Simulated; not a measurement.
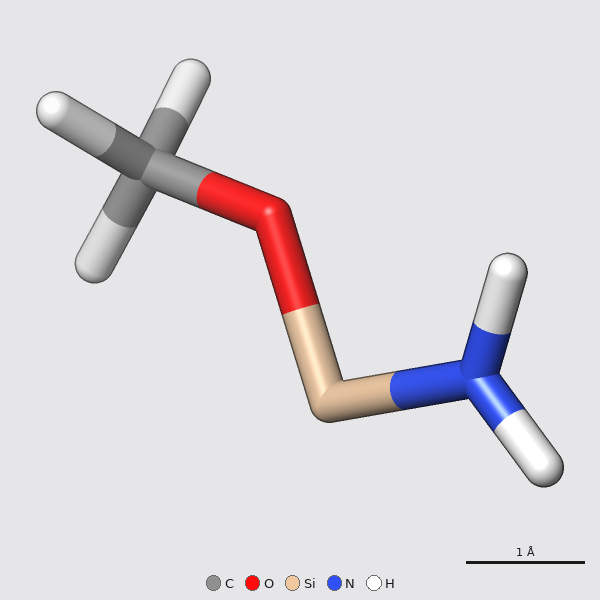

The structure as it stands in the input.

Input file:

```yaml
crystal:
  periodic: [false, false, false]
  atoms:
    - {symbol: C, position_ang: [-0.039754, 0.509975, -1.632099]}
    - {symbol: O, position_ang: [0.194524, 0.268279, -0.265428]}
    - {symbol: Si, position_ang: [-0.650007, -0.865998, 0.604230]}
    - {symbol: N, position_ang: [0.126860, -0.617412, 2.101208]}
    - {symbol: H, position_ang: [-0.333492, 1.553216, -1.775211]}
    - {symbol: H, position_ang: [-0.832710, -0.132463, -2.035414]}
    - {symbol: H, position_ang: [0.876383, 0.326266, -2.199606]}
    - {symbol: H, position_ang: [-0.116784, -1.142713, 2.924571]}
    - {symbol: H, position_ang: [0.863479, 0.054350, 2.260648]}
basis:
  gaussian: {orbitals: def2-SVP}
hamiltonian: {xc: {name: revPBE}}
md: {timestep: 0.5 fs, n_steps: 20, ensemble: nve, temperature: 1500, initial_velocities: maxwell_boltzmann, seed: 610}
```

It was started with:

```sh
dft run in.yaml --threads 4 --pin off --events-out ev --progress --plain --max-ram 10444MiB
```

Output (its end):

```
mean field -12524.12233065 eV, -460.2530064963 hartree, gradient 1.8e-5 eV, S^2 0.000000; 1 other end points of the search recorded, 0 dependent functions left out
the calculation of the forces begins
reference -12524.12237435 eV, -460.2530081024 hartree; 20, 20 occupied and 65, 65 virtual orbitals, 959 factors
md step    20: t =    10.00 fs  T =   856.3 K  F+E_penalty+E_count = -12524.12233065 eV  E_kin = 0.774806 eV  conserved = -12523.34752466 eV  (28 SCF iters)
Total energy: -12524.12237435 eV, -460.2530081024 hartree
Atom 0 at    -0.079469     0.518361    -1.652764 Å, force    -1.274096     3.612714     2.306138 eV/Å
Atom 1 at     0.187956     0.258119    -0.310150 Å, force     0.916975     0.562697     0.229800 eV/Å
Atom 2 at    -0.605914    -0.865770     0.583931 Å, force    -0.371626    -0.681927     1.673263 eV/Å
Atom 3 at     0.125309    -0.617778     2.185310 Å, force    -0.382448    -0.181387    -1.405793 eV/Å
Atom 4 at    -0.259849     1.649373    -1.720960 Å, force     0.487919    -0.972141    -0.502691 eV/Å
Atom 5 at    -0.934970     0.057282    -2.030010 Å, force    -2.495061    -1.265911    -0.714948 eV/Å
Atom 6 at     0.684811     0.154762    -2.206844 Å, force     3.353046    -0.809147    -2.540762 eV/Å
Atom 7 at    -0.556211    -0.992348     2.818421 Å, force    -0.338236    -0.538415     1.148638 eV/Å
Atom 8 at     0.893614    -0.150361     2.667344 Å, force     0.103528     0.273518    -0.193645 eV/Å
Dipole moment:     0.085549     0.117119     0.050453 e Å
```

Self-consistency was reached.

Timing: the run behind this (9 atoms in its input) took 12 s of wall time on 4 threads of Arm Neoverse V2. The host was shared, and the program was a development build.
